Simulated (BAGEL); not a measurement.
**doublet C4H11N+: levels of theory compared**

Wanted: a comparison of 3 runs (UHF/3-21G, ROHF/6-31G*, UHF/6-31G*) of doublet C4H11N+. 

Program for the calculation: BAGEL 1.2.2.

## (1) Starting point

C4H11N+ has 16 atoms, charge +1, and is taken as a doublet. SMILES of the parent species: `CC(C)CN`. The shape is that of a PBE0-D4/def2-TZVP optimisation. This is one conformer, not always the lowest. That shape belongs to the parent species and isn't relaxed for this state.

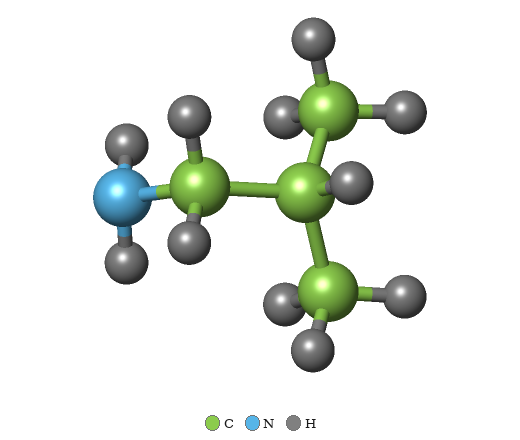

The structure, seen from a chosen angle (carbon green, nitrogen blue, hydrogen grey).

## (2) The energy at UHF/3-21G (density fitting with cc-pvqz-jkfit) (run 1)

The input, hf.json:

```json
{ "bagel" : [

{
  "title" : "molecule",
  "basis" : "3-21g",
  "df_basis" : "cc-pvqz-jkfit",
  "angstrom" : true,
  "geometry" : [
    { "atom" : "C", "xyz" : [       0.541170,       0.657990,      -1.306060 ] },
    { "atom" : "C", "xyz" : [       0.411690,      -0.448020,      -0.269380 ] },
    { "atom" : "C", "xyz" : [      -0.903490,      -1.196480,      -0.427020 ] },
    { "atom" : "C", "xyz" : [       0.598130,       0.083260,       1.157830 ] },
    { "atom" : "N", "xyz" : [      -0.361580,       1.058420,       1.641630 ] },
    { "atom" : "H", "xyz" : [       1.494100,       1.186080,      -1.210900 ] },
    { "atom" : "H", "xyz" : [      -0.262890,       1.393420,      -1.202710 ] },
    { "atom" : "H", "xyz" : [       0.480400,       0.257470,      -2.320890 ] },
    { "atom" : "H", "xyz" : [       1.228600,      -1.162910,      -0.435020 ] },
    { "atom" : "H", "xyz" : [      -0.993540,      -2.005560,       0.303270 ] },
    { "atom" : "H", "xyz" : [      -0.991860,      -1.634400,      -1.424220 ] },
    { "atom" : "H", "xyz" : [      -1.758630,      -0.526360,      -0.293940 ] },
    { "atom" : "H", "xyz" : [       0.588250,      -0.764410,       1.851610 ] },
    { "atom" : "H", "xyz" : [       1.594870,       0.530540,       1.238050 ] },
    { "atom" : "H", "xyz" : [      -0.364200,       1.888420,       1.062880 ] },
    { "atom" : "H", "xyz" : [      -1.301010,       0.682550,       1.634870 ] }
  ]
},

{
  "title" : "uhf",
  "charge" : 1,
  "nopen" : 1
},

{
  "title" : "print",
  "file" : "orbitals.molden",
  "orbitals" : true
}

]}
```

Run with:

```bash
BAGEL_NUM_THREADS=1 BAGEL hf.json > hf.out
```

Log:

```text
* using 1 threads per process

  ===============================================================
  ===============================================================

  *** Geometry ***

  { "atom" : "C", "xyz" : [      1.022663,      1.243421,     -2.468096 ] },
  { "atom" : "C", "xyz" : [      0.777981,     -0.846635,     -0.509054 ] },
  { "atom" : "C", "xyz" : [     -1.707349,     -2.261020,     -0.806951 ] },
[... 12 lines of this table left out ...]
  { "atom" : "H", "xyz" : [     -2.458553,      1.289833,      3.089457 ] },

  Number of auxiliary basis functions:     1091

  Since a DF basis is specified, we compute 2- and 3-index integrals:
    o Being stored without compression. Storage requirement is 0.039 GB

  Number of basis functions:       67
  Number of electrons      :       42

    * METHOD: MOLECULE                             2.50

  *** Open-shell HF ***

  === Nuclear Repulsion ===
   195.9914606653

      * DIIS with orbital gradients will be used.

  === UHF iteration (3-21g) ===
      0       -210.72570423          0.02915311           0.38
      1       -210.82715288          0.01083001           0.37
      2       -210.84493475          0.00487742           0.38
[... 15 lines of this table left out ...]
     18       -210.85849156          0.00000001           0.38
    * SCF iteration converged.

    * S^2 (UHF) is 0.7608

    * Permanent dipole moment:
           (    0.419624,    -0.978411,    -1.378821) a.u.

    * METHOD: UHF                                  8.31

    * METHOD: PRINT                                0.01

  ===============================================================
```

It took 11 s on 1 thread of Intel Xeon Platinum 8259CL at 2.50GHz (Skylake/Cascade Lake), shared host; peak memory 0.19 GiB.

## (3) A single-point energy at ROHF/6-31G(d) (density fitting with cc-pvqz-jkfit, spherical functions) (run 2)

The input, job.json:

```json
{ "bagel": [

{
  "title": "molecule",
  "basis": "6-31gs.json",
  "df_basis": "cc-pvqz-jkfit",
  "angstrom": true,
  "geometry": [
    { "atom": "C", "xyz": [    0.541170,    0.657990,   -1.306060 ] },
    { "atom": "C", "xyz": [    0.411690,   -0.448020,   -0.269380 ] },
    { "atom": "C", "xyz": [   -0.903490,   -1.196480,   -0.427020 ] },
    { "atom": "C", "xyz": [    0.598130,    0.083260,    1.157830 ] },
    { "atom": "N", "xyz": [   -0.361580,    1.058420,    1.641630 ] },
    { "atom": "H", "xyz": [    1.494100,    1.186080,   -1.210900 ] },
    { "atom": "H", "xyz": [   -0.262890,    1.393420,   -1.202710 ] },
    { "atom": "H", "xyz": [    0.480400,    0.257470,   -2.320890 ] },
    { "atom": "H", "xyz": [    1.228600,   -1.162910,   -0.435020 ] },
    { "atom": "H", "xyz": [   -0.993540,   -2.005560,    0.303270 ] },
    { "atom": "H", "xyz": [   -0.991860,   -1.634400,   -1.424220 ] },
    { "atom": "H", "xyz": [   -1.758630,   -0.526360,   -0.293940 ] },
    { "atom": "H", "xyz": [    0.588250,   -0.764410,    1.851610 ] },
    { "atom": "H", "xyz": [    1.594870,    0.530540,    1.238050 ] },
    { "atom": "H", "xyz": [   -0.364200,    1.888420,    1.062880 ] },
    { "atom": "H", "xyz": [   -1.301010,    0.682550,    1.634870 ] }
  ]
},
{ "title": "rohf", "charge": 1, "nopen": 1 },
{ "title": "print", "file": "orbitals.molden", "orbitals": true }

]}
```

The basis set 6-31G* is read from a file made from the Basis Set Exchange's data (not shown).

Run with:

```bash
BAGEL_NUM_THREADS=1 BAGEL job.json > job.out
```

Log:

```text
* using 1 threads per process

  ===============================================================
  ===============================================================

  *** Geometry ***

  { "atom" : "C", "xyz" : [      1.022663,      1.243421,     -2.468096 ] },
  { "atom" : "C", "xyz" : [      0.777981,     -0.846635,     -0.509054 ] },
  { "atom" : "C", "xyz" : [     -1.707349,     -2.261020,     -0.806951 ] },
[... 12 lines of this table left out ...]
  { "atom" : "H", "xyz" : [     -2.458553,      1.289833,      3.089457 ] },

  Number of auxiliary basis functions:     1091

  Since a DF basis is specified, we compute 2- and 3-index integrals:
    o Being stored without compression. Storage requirement is 0.074 GB

  Number of basis functions:       92
  Number of electrons      :       42

    * METHOD: MOLECULE                             2.64

  *** Open-shell HF ***

  === Nuclear Repulsion ===
   195.9914606653

      * DIIS with orbital gradients will be used.

  === ROHF iteration (6-31gs.json) ===
      0       -211.82563954          0.02814227           0.75
      1       -211.95766108          0.01407476           0.58
      2       -211.98388995          0.00797396           0.53
[... 16 lines of this table left out ...]
     19       -212.01672682          0.00000001           0.56
    * SCF iteration converged.

    * S^2 (ROHF) is 0.7500

    * Permanent dipole moment:
           (    0.424769,    -1.007719,    -1.432214) a.u.

    * METHOD: ROHF                                12.75

    * METHOD: PRINT                                0.02

  ===============================================================
```

Run time: 16 s. Hardware: 1 thread of Intel Xeon Platinum 8259CL at 2.50GHz (Skylake/Cascade Lake), shared host; peak memory 0.26 GiB.

## (4) A single-point energy at UHF/6-31G(d) (density fitting with cc-pvqz-jkfit, spherical functions) (run 3)

The input, job.json:

```json
{ "bagel": [

{
  "title": "molecule",
  "basis": "6-31gs.json",
  "df_basis": "cc-pvqz-jkfit",
  "angstrom": true,
  "geometry": [
    { "atom": "C", "xyz": [       0.541170,       0.657990,      -1.306060 ] },
    { "atom": "C", "xyz": [       0.411690,      -0.448020,      -0.269380 ] },
    { "atom": "C", "xyz": [      -0.903490,      -1.196480,      -0.427020 ] },
    { "atom": "C", "xyz": [       0.598130,       0.083260,       1.157830 ] },
    { "atom": "N", "xyz": [      -0.361580,       1.058420,       1.641630 ] },
    { "atom": "H", "xyz": [       1.494100,       1.186080,      -1.210900 ] },
    { "atom": "H", "xyz": [      -0.262890,       1.393420,      -1.202710 ] },
    { "atom": "H", "xyz": [       0.480400,       0.257470,      -2.320890 ] },
    { "atom": "H", "xyz": [       1.228600,      -1.162910,      -0.435020 ] },
    { "atom": "H", "xyz": [      -0.993540,      -2.005560,       0.303270 ] },
    { "atom": "H", "xyz": [      -0.991860,      -1.634400,      -1.424220 ] },
    { "atom": "H", "xyz": [      -1.758630,      -0.526360,      -0.293940 ] },
    { "atom": "H", "xyz": [       0.588250,      -0.764410,       1.851610 ] },
    { "atom": "H", "xyz": [       1.594870,       0.530540,       1.238050 ] },
    { "atom": "H", "xyz": [      -0.364200,       1.888420,       1.062880 ] },
    { "atom": "H", "xyz": [      -1.301010,       0.682550,       1.634870 ] }
  ]
},

{
  "title": "uhf",
  "charge": 1,
  "nopen": 1
},

{
  "title": "print",
  "file": "orbitals.molden",
  "orbitals": true
}

]}
```

The basis set 6-31G* is read from a file made from the Basis Set Exchange's data (not shown).

Run with:

```bash
BAGEL_NUM_THREADS=1 BAGEL job.json > job.out
```

Log:

```text
* using 1 threads per process

  ===============================================================
  ===============================================================

  *** Geometry ***

  { "atom" : "C", "xyz" : [      1.022663,      1.243421,     -2.468096 ] },
  { "atom" : "C", "xyz" : [      0.777981,     -0.846635,     -0.509054 ] },
  { "atom" : "C", "xyz" : [     -1.707349,     -2.261020,     -0.806951 ] },
[... 12 lines of this table left out ...]
  { "atom" : "H", "xyz" : [     -2.458553,      1.289833,      3.089457 ] },

  Number of auxiliary basis functions:     1091

  Since a DF basis is specified, we compute 2- and 3-index integrals:
    o Being stored without compression. Storage requirement is 0.074 GB

  Number of basis functions:       92
  Number of electrons      :       42

    * METHOD: MOLECULE                             3.09

  *** Open-shell HF ***

  === Nuclear Repulsion ===
   195.9914606653

      * DIIS with orbital gradients will be used.

  === UHF iteration (6-31gs.json) ===
      0       -211.82563954          0.02814227           0.65
      1       -211.96508086          0.01368779           0.52
      2       -211.99327257          0.00729693           0.52
[... 17 lines of this table left out ...]
     20       -212.02131471          0.00000001           0.55
    * SCF iteration converged.

    * S^2 (UHF) is 0.7618

    * Permanent dipole moment:
           (    0.417059,    -0.993839,    -1.415553) a.u.

    * METHOD: UHF                                 12.36

    * METHOD: PRINT                                0.02

  ===============================================================
```

Run time: 16 s. Hardware: 1 thread of Intel Xeon Platinum 8259CL at 2.50GHz (Skylake/Cascade Lake), shared host; peak memory 0.26 GiB.

## (5) All runs side by side

| run | level | energy (Eh) | ⟨S²⟩ | wall time |
| --- | --- | --- | --- | --- |
| 1 | UHF/3-21G (density fitting with cc-pvqz-jkfit) | -210.858492 | 0.761 | 11 s |
| 2 | ROHF/6-31G* (density fitting with cc-pvqz-jkfit, spherical functions) | -212.016727 | 0.750 | 16 s |
| 3 | UHF/6-31G* (density fitting with cc-pvqz-jkfit, spherical functions) | -212.021315 | 0.762 | 16 s |

## (6) Results

| quantity | value |
| --- | --- |
| run 3: total energy | -212.02131 Eh |
| run 3: ⟨S²⟩ | 0.762 |

What this shows: Over the runs the total energy spans 31.642 eV. All runs together took 43 s, the longest 16 s.
